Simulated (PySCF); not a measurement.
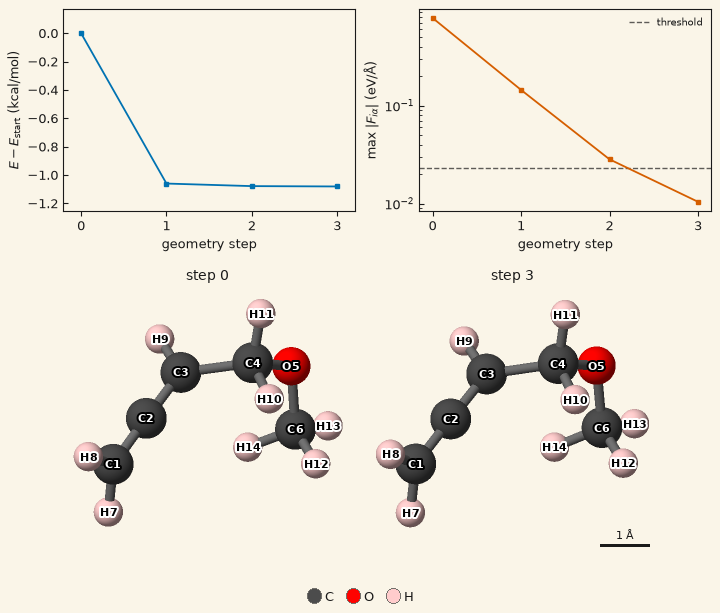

First and last geometry of a relaxation of C5H8O, with the history of the run. Style: ball-and-stick. Shown at a tilt.

The start comes from GFN2-xTB.

Level of theory: PBE0-D3(BJ)/def2-SVP geometry optimisation, gas phase in PySCF. 

### What do the curves and the structures tell?

It converged. The atom that moves furthest after the best rigid fit is H8 (0.086 Å). Largest moves by element: H 0.086 Å, C 0.061 Å, O 0.014 Å. Among the contacts that change: C1–H7 1.078 → 1.095 Å, C1–C2 1.294 → 1.308 Å, C2–C3 1.296 → 1.310 Å, C4–O5 1.411 → 1.398 Å. Over 3 geometry steps the energy falls by 1.08 kcal/mol. Largest force component: 0.79 eV/Å at the start, 0.01 eV/Å at the end.

| step | E − E(0), kcal/mol | largest force component, eV/Å |
| --- | --- | --- |
| 0 | 0.00 | 0.7868 |
| 1 | -1.06 | 0.1449 |
| 2 | -1.08 | 0.0283 |
| 3 | -1.08 | 0.0104 |

The PBE0-D3(BJ)/def2-SVP geometry optimisation behind this (14 atoms in its input) took 32 s of wall time on one thread (processor not recorded).
